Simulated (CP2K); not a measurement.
# The C K edge of acetonitrile in the gas phase

The C K edge of one free molecule of acetonitrile (C₂H₃N), computed by linear-response time-dependent DFT in CP2K (PBE with 45 % exact exchange, aug-cc-pVTZ basis) at a relaxed geometry; the core level is corrected by the GW2X method. Each line is drawn as a Gaussian of 0.6 eV full width. Dashed lines mark the ionisation thresholds.

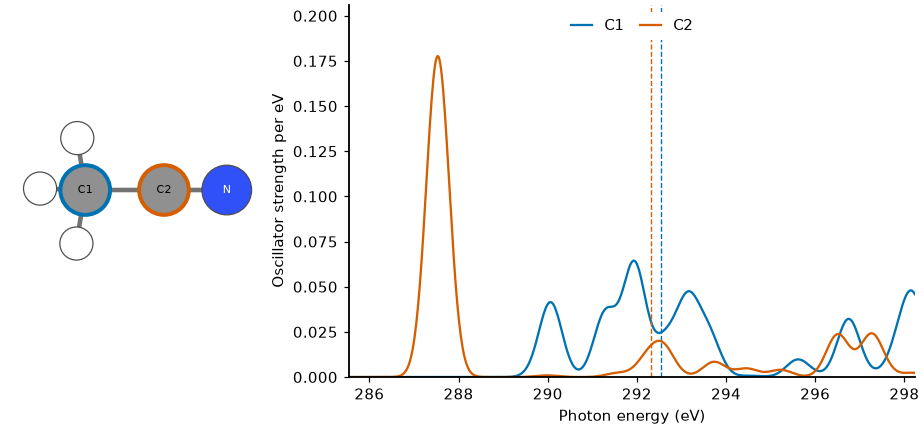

## Exercises

1. Which C atom has its first maximum at the lowest photon energy?
2. How far apart are the first maxima of C2 and C1?

## Answers

1. C2 (bonded to C and N), at 287.5 eV.
2. 2.5 eV.

Their ionisation energies agree to within 0.3 eV. Against measured spectra such C 1s lines come out up to 2.5 eV too high, by how much varies from molecule to molecule. Vibrations aren't included. Past the threshold the finite basis replaces the continuum by separate lines, which shouldn't be read one by one.

The run (CP2K, core-level spectrum, PBEh(45%), all-electron, C2H3N, 6 atoms, basis aug-cc-pVTZ) took 29 s on 2 threads of Arm Neoverse V2, shared host.
